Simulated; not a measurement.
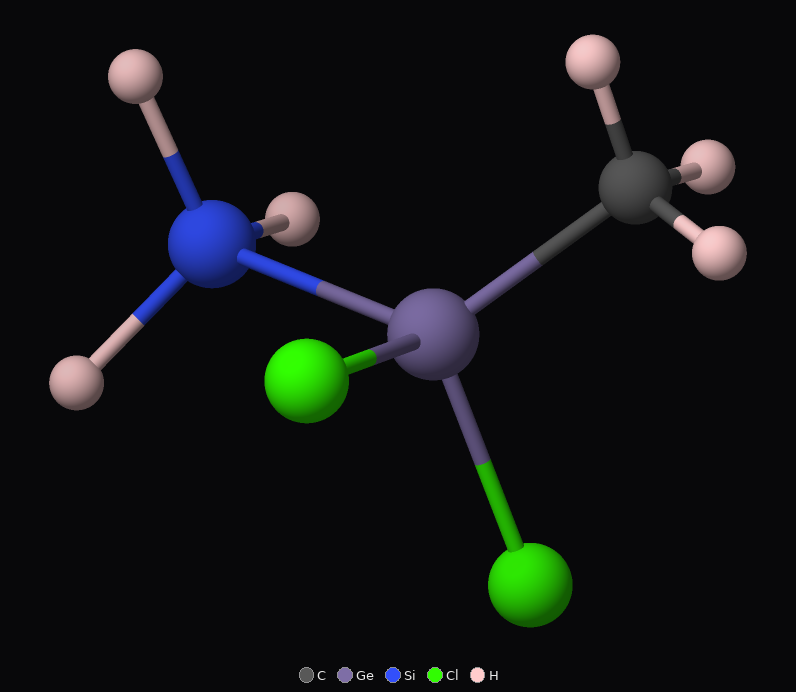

Every bond is drawn as one stick, whatever its order.

Question: Give the formula.

Answer: CH₆Cl₂GeSi, 11 atoms: 1 carbon, 6 hydrogen, 2 chlorine, 1 germanium and 1 silicon.

Question: Name functional groups in it.

Answer: Among them: Si–H bond.

Question: What is the point group of this geometry?

Answer: Cs.

The parts below concern this one geometry. Atoms keep their numbers from picture to picture. Computed geometry: PBE0-D4/def2-TZVP optimisation.

## Shape

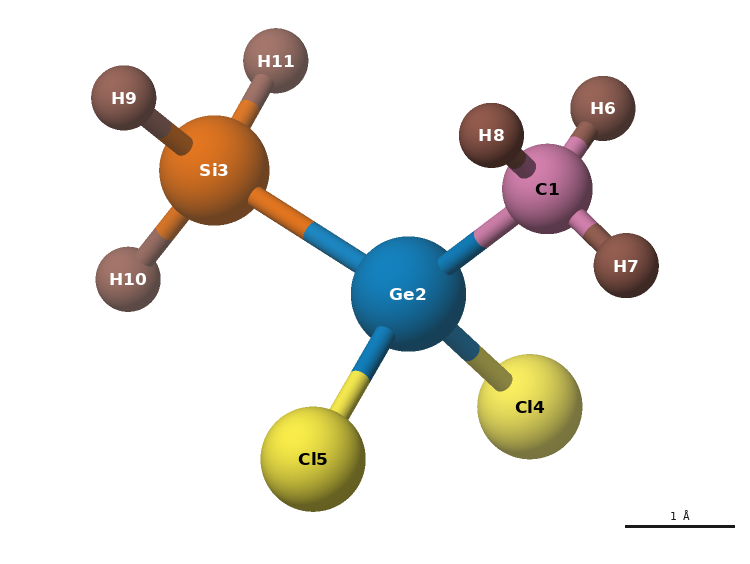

The atoms are numbered.

Question: How are the neighbours of atom 3 arranged?

Answer: Si3 has 4 neighbours (Ge2 at 2.38, H9 at 1.49, H10 at 1.48, H11 at 1.49 Å); the arrangement is tetrahedral.

Question: How are the neighbours of atom 1 arranged?

Answer: C1 has 4 neighbours (Ge2 at 1.94, H6 at 1.09, H7 at 1.09, H8 at 1.09 Å); the arrangement is tetrahedral.

Question: How are the neighbours of atom 2 arranged?

Answer: Ge2 has 4 neighbours (C1 at 1.94, Si3 at 2.38, Cl4 at 2.16, Cl5 at 2.16 Å); the arrangement is tetrahedral.

## Vibrations

Harmonic vibrations computed with RKS PBE0-D4/def2-TZVP at a stationary point of the same level.

Question: How many vibrational modes are there, and where do they lie?

Answer: 27 modes: 88, 93, 99, 132, 145, 161, 170, 345, 413, 415, 509, 513, 616, 803, 808, 861, 931, 933, 1259, 1443, 1446, 2228, 2244, 2258, 3066, 3165, 3170 cm⁻¹.

## Charges

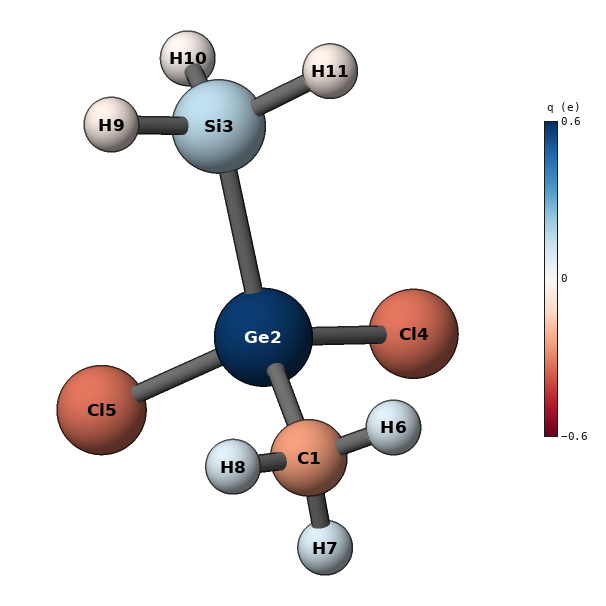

Atoms are coloured by their Mulliken charges. Properties computed with RKS r2SCAN-D4/def2-TZVPP.

List the Mulliken charges.

```json
{"atom": "C1", "value (e)": "−0.25"}
{"atom": "Ge2", "value (e)": "0.57"}
{"atom": "Si3", "value (e)": "0.16"}
{"atom": "Cl4", "value (e)": "−0.33"}
{"atom": "Cl5", "value (e)": "−0.33"}
{"atom": "H6", "value (e)": "0.09"}
{"atom": "H7", "value (e)": "0.10"}
{"atom": "H8", "value (e)": "0.09"}
{"atom": "H9", "value (e)": "−0.04"}
{"atom": "H10", "value (e)": "−0.03"}
{"atom": "H11", "value (e)": "−0.04"}
```

## Levels of theory compared

Program: an electronic-structure code.

At this fixed geometry, give vertical IP (eV), HOMO energy (eV) at these levels: B3LYP-D4/def2-TZVPP; PBE-D4/def2-TZVPP; PBE0-D4/def2-TZVPP; r2SCAN-D4/def2-TZVPP; ωB97M-V/def2-TZVPP; ωB97X-V/def2-TZVPP.

```json
{"level": "B3LYP-D4/def2-TZVPP", "vertical IP (eV)": "9.84", "HOMO energy (eV)": "−7.86"}
{"level": "PBE-D4/def2-TZVPP", "vertical IP (eV)": "9.47", "HOMO energy (eV)": "−6.89"}
{"level": "PBE0-D4/def2-TZVPP", "vertical IP (eV)": "9.88", "HOMO energy (eV)": "−8.09"}
{"level": "r2SCAN-D4/def2-TZVPP", "vertical IP (eV)": "9.68", "HOMO energy (eV)": "−7.19"}
{"level": "ωB97M-V/def2-TZVPP", "vertical IP (eV)": "10.10", "HOMO energy (eV)": "−10.14"}
{"level": "ωB97X-V/def2-TZVPP", "vertical IP (eV)": "10.18", "HOMO energy (eV)": "−10.34"}
```

Mulliken values depend strongly on the basis set and can even reverse the polarity of a bond.

Cost: 14 timed runs behind this (inputs of 11 atoms) took 5.5 to 95 s of wall time each (median 14 s), on one NVIDIA H100 GPU, with 2 threads of AMD EPYC 7R13. Of these: PBE0-D4/def2-TZVPP single point, 5.5 s; r2SCAN-D4/def2-TZVPP single point, 6.5 s; wB97M-V/def2-TZVPP single point, 8 s; PBE0-D4/def2-TZVPP, 15 s; PBE0-D4/def2-TZVP relaxation, 22 s; PBE0-D4/def2-TZVP vibrational analysis, 95 s. Launch command: `dft run in.yaml --threads 2 --pin off --events-out ev --progress --plain --max-ram 32768MiB --backend cuda --devices 0, --max-vram 18GiB`. This isn't a like-for-like benchmark. The hosts and some GPUs were shared with other jobs. The program was a development build.
